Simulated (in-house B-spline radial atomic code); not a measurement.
# RPA and GW calculation, with input and output: Bh

- system: Bh, configuration [Rn] 5f14 6d5 7s2.
- method: RPA, second-order and SOSEX correlation energies and G0W0 (contour deformation) on a scalar-relativistic (spin-free one-electron X2C) mean field, all electrons, B-spline basis (in-house B-spline radial atomic code)

**Input file**
```
Z = 107
electrons = 107.0
configuration = [Rn] 5f14 6d5 7s2
hamiltonian = x2c
method = pbeh
lmax = 9
exact_exchange_fraction = 0.3
rms_radius = 5.973322202599964
spin_polarised = True
box_radius = 40.0
intervals = 71
```

Hardware: 1 thread of Arm Neoverse N1, 98 GiB of memory available, shared host.

Launched within a batch (the task file carries these settings):
```bash
python <driver script> task.json out
```

The program writes its results to a structured record and prints no log; tables and figures of this report are taken from that record.

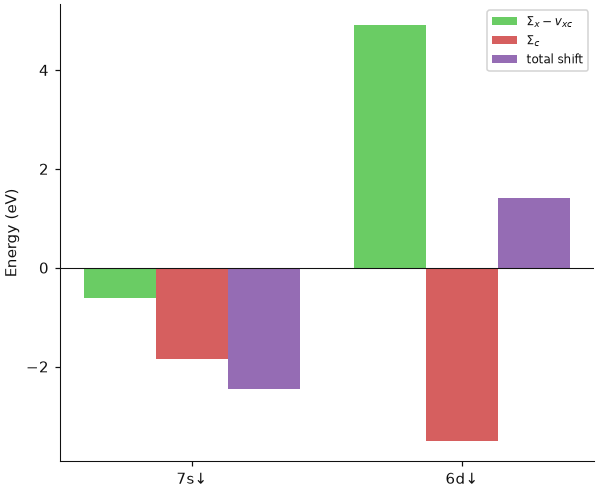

**Figure 1.** Parts of the G₀W₀ correction to each level for neutral bohrium ([Rn] 5f¹⁴ 6d⁵ 7s²). All-electron spherical atom, scalar X2C, PBE with 30 % exact exchange start, no spin-orbit coupling, Breit or QED terms; computed with a B-spline radial code. The quasi-particle equation is solved at full frequency; levels of low quasi-particle weight Z are left out. Σ columns are in eV, and Σc holds an estimate for the angular momenta beyond the basis. G₀W₀ moves the highest occupied level, 7s↓, from −6.49 to −8.95 eV (renormalisation factor Z = 0.91). The empty level 6d↓ goes from −0.93 to 0.48 eV.

```
Level  Mean field (eV)  Σx − vxc (eV)  Σc (eV)     Z  G₀W₀ (eV)
  7s↓            −6.49          −0.62    −1.84  0.91      −8.95
  6d↓            −0.93           4.91    −3.50  0.86       0.48
```

**Results in brief**

- outcome: converged
- mean-field total energy: −41562.44979 hartree
- total energy with exact exchange alone: −41550.39143 hartree
- exact exchange energy: −640.55025 hartree
- RPA correlation, extrapolated in the angular momentum of the empty orbitals: −10.16337 hartree
- RPA correlation, as summed: −9.82713 hartree
- direct second-order term: −11.60074 hartree
- second-order exchange term: 2.80582 hartree
- SOSEX term: 2.63969 hartree
- wall time: 29 s

**Remarks**

Caveats: spin-orbit coupling, Breit and QED terms are absent.
